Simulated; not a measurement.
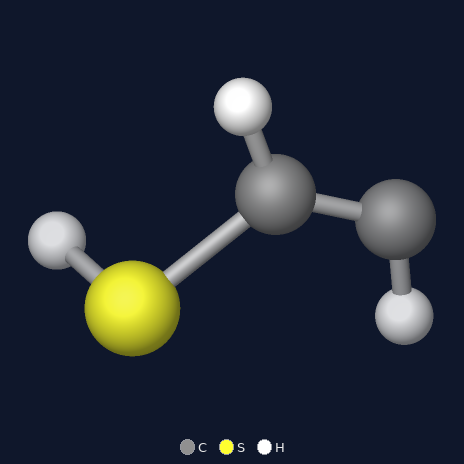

Charge −1, singlet. The computed structure is the end point of a PBE0-D4/def2-TZVPD optimisation. No frequency run is at hand to confirm it as a minimum. Level of theory: RHF-CCSD(T), frozen core/def2-TZVPPD.

Q: What is the T1 diagnostic?

A: 0.020.

Timing: the CCSD(T)/def2-TZVPPD run behind this (6 atoms in its input) took 25 s (wall time) on 2 threads of Arm Neoverse V1. The host was shared, so the time is rough. The program was a development build.
